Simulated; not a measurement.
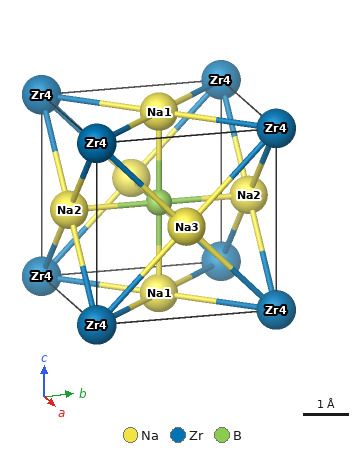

This is the input geometry for a relaxation of solid Na3ZrB (built on the BaTiO3 type) (coarse preliminary run). The picture is a ball-and-stick view of the cell of the calculation, seen slightly off an axis.

Case: BaTiO3 type (P4/mmm, No. 123).

Computed with DFT PBE, scalar-relativistic, plane waves, PAW.

Input
```yaml
crystal:
  lattice:
    - [4.1740920272, 0.0, 0.0]
    - [0.0, 4.1740920272, 0.0]
    - [0.0, 0.0, 4.1930850956]
  atoms:
    - { symbol: Na, position: [0.5, 0.5, 0.0] }
    - { symbol: Na, position: [0.5, 0.0, 0.5] }
    - { symbol: Na, position: [0.0, 0.5, 0.5] }
    - { symbol: Zr, position: [0.0, 0.0, 0.0] }
    - { symbol: B, position: [0.5, 0.5, 0.5] }
basis:
  ecutwfc: 420
kpoints:
  mp_grid: { grid: [4, 4, 4] }
hamiltonian:
  xc: pbe
scf:
  occupations: { method: gaussian, width: 0.1 }
  lower_state_search: "off"
output:
  forces: true
  stress: true
  eigenvalues: true
relax:
  adjacent_minimum: "off"
  f_tol: 0.04
  max_steps: 70
  cell: { stress_tol: 0.4 }
```

Run as
```bash
dft run input.yaml --threads 1 --pin off --max-ram 2560MiB --backend cpu --events-out ev --progress --plain --runs-dir out
```

### Where does the relaxation end?

The atoms keep their places relative to the cell (all moves are under 0.005 Å). Cell: a = b 4.174 → 4.995 Å (+19.7 %), c 4.193 → 4.996 Å (+19.1 %). Volume +70.6 %. Some distances before and after: Na1–Zr4 2.952 → 3.532 Å, Na2–Na3 2.952 → 3.532 Å, Na1–Na2 2.958 → 3.532 Å, Na2–Zr4 2.958 → 3.532 Å. Within 0.06 Å the space group is Pm-3m at the start and Pm-3m at the end; at a tighter tolerance it can be lower. Over 6 accepted moves (8 points after the start) the energy falls by 768 meV per atom. All forces vanish by symmetry, so only the cell relaxes. The pressure goes from 37.49 to 0.03 GPa. At 2 points the geometry stayed and the basis and grid were re-selected for the new cell (energy shift of 24.8 meV per atom at most each time). The run took 17 s on 1 thread of Oxide Virtual Turin-like Processor (Zen 5), on a shared host, peak memory 0.43 GiB.

Step by step:

```
step  E − E(0), meV/atom  pressure, GPa  volume, Å³/atom                      note
   0                0.00          37.49           14.611                          
   1             -393.29          20.64           16.843                          
   2             -622.67           9.81           19.342                          
   3             -724.03           2.64           22.081                          
   4             -734.60           0.25           23.295                          
   5             -759.35           1.86           23.295  same geometry, new basis
   6             -767.02           0.65           24.310                          
   7             -768.20           0.03           24.926                          
   8             -768.43           0.03           24.926  same geometry, new basis
```

The structure at the end:

```xyz
5
Lattice="4.9947 0.0000 0.0000 0.0000 4.9947 0.0000 0.0000 0.0000 4.9958" Properties=species:S:1:pos:R:3 pbc="T T T"
Na    2.4974    2.4974    0.0000
Na    2.4974    4.9947    2.4979
Na    4.9947    2.4974    2.4979
Zr    4.9947    4.9947    0.0000
B     2.4974    2.4974    2.4979
```

After the run, drawn alike:

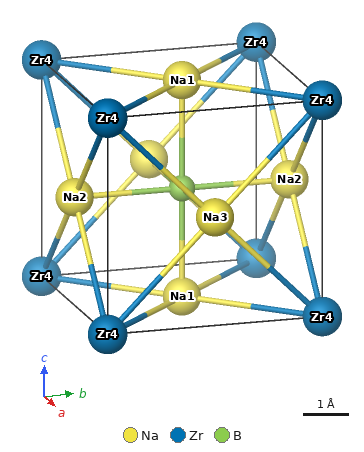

Limits of the set-up: the k-point mesh may be coarse for a cell with partly filled bands.
